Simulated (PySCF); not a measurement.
**Frequency calculation, with input and output: RuO2H2**

RuO2H2, multiplicity 3, computed with UKS-based PBE0, Ru def2-TZVP with ECP28, O def2-TZVP, H def2-TZVP; non-relativistic Hamiltonian with a scalar-relativistic core potential; density fitting (PySCF 2.14.0).

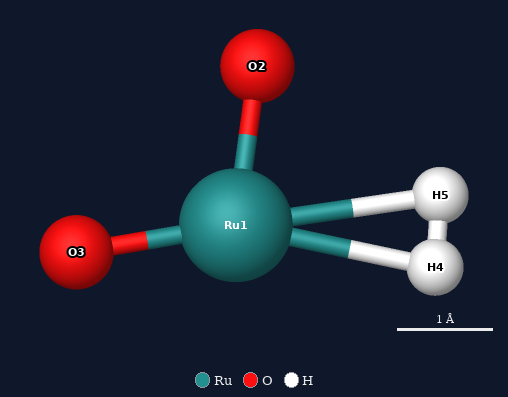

*The structure (ball-and-stick view, seen at a tilt; atoms are numbered from 1 in the order of the input). Sticks mark near contacts.*

**Summary**

```tsv
quantity	value
outcome	converged
total energy	−246.300737 hartree
⟨S²⟩	2.969
zero-point energy	0.018572 hartree
dipole moment	4.36 D
wavenumbers, lowest and highest	201 and 4062 cm⁻¹
hardware	4 threads of Arm Neoverse V2, 128 GiB of memory available, shared host
wall time	2 min (CPU time 6.4 min)
peak memory	1.6 GiB
```

**Notes**

Checks after the run noted: spin contamination. ⟨S²⟩ is 2.97 against 2.00 for a pure state: the solution is spin-contaminated.

**The input**
```python
from pyscf import gto, scf, dft
mol = gto.M(atom='''
Ru     0.201385     0.074662    -0.000000
O     -1.313864     0.874126     0.000000
O     -0.092754    -1.607961     0.000000
H      1.327471     1.898835    -0.000000
H      0.627102     2.213382    -0.000000''',
    basis={'Ru': 'def2-TZVP', 'O': 'def2-TZVP', 'H': 'def2-TZVP'},
    ecp={'Ru': 'def2-TZVP'},
    charge=0, spin=2)
mf = dft.UKS(mol, xc='PBE0')
mf.grids.atom_grid = (75, 302)
aux = {'Ru': 'def2-universal-JKFIT', 'O': 'def2-universal-JKFIT', 'H': 'def2-universal-JKFIT'}
mf = mf.density_fit(auxbasis=aux)
mf.conv_tol = 1e-09
mf.diis_space = 10
mf.max_cycle = 60
mf.verbose = 4
mf.kernel()
```

The script is an equivalent of the set-up of the self-consistent field. The run itself was carried out by a driver, which started from the orbitals of the step before it where there was one and computed the further properties.

Command:
```bash
OMP_NUM_THREADS=4 python axn.py task.json out
```

**Output**
```
init E= -246.300737040746
  alpha nocc = 18  HOMO = -0.261603500051287  LUMO = -0.0878898028731072
  beta  nocc = 16  HOMO = -0.220570380133985  LUMO = -0.150090758402342
  HOMO = -0.220570380134  LUMO = -0.150090758402  gap/eV = 1.91785
cycle= 1 E= -246.300737040714  delta_E= 3.19e-11  |g|= 9.6e-06  |ddm|= 6.07e-06
  alpha nocc = 18  HOMO = -0.261604452667825  LUMO = -0.0878906223777598
  beta  nocc = 16  HOMO = -0.220571588248479  LUMO = -0.150092826044641
  HOMO = -0.220571588248  LUMO = -0.150092826045  gap/eV = 1.91782
Extra cycle  E= -246.300737040224  delta_E= 4.9e-10  |g|= 3.79e-05  |ddm|= 2.19e-05
converged SCF energy = -246.300737040224  <S^2> = 2.9692546  2S+1 = 3.5884563
```

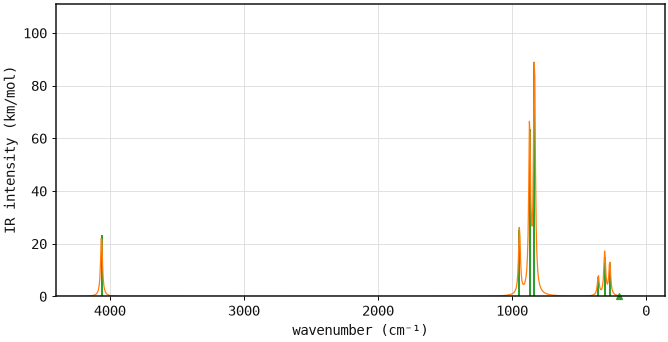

*Harmonic infrared spectrum, unscaled: sticks (degenerate modes added up, dark ones marked on the axis) with a Lorentzian envelope of 16 cm⁻¹ full width, scaled to the tallest stick.*

9 modes from 201 to 4062 cm⁻¹, none imaginary. The strongest line is at 833 cm⁻¹ (89 km/mol). All modes, in cm⁻¹ (km/mol): 201 (0.0), 271 (12.6), 307 (1.5), 309 (14.8), 357 (7.4), 833 (89), 869 (64), 945 (25), 4062 (23).

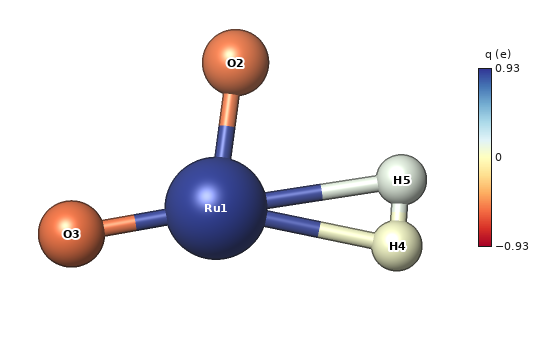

*Mulliken charges, as the colour of each atom (ball-and-stick view, seen on its broad side; atoms are numbered from 1 in the order of the input).*

By element: Ru +0.88, O −0.53 to −0.51 and H +0.03 to +0.12 e.
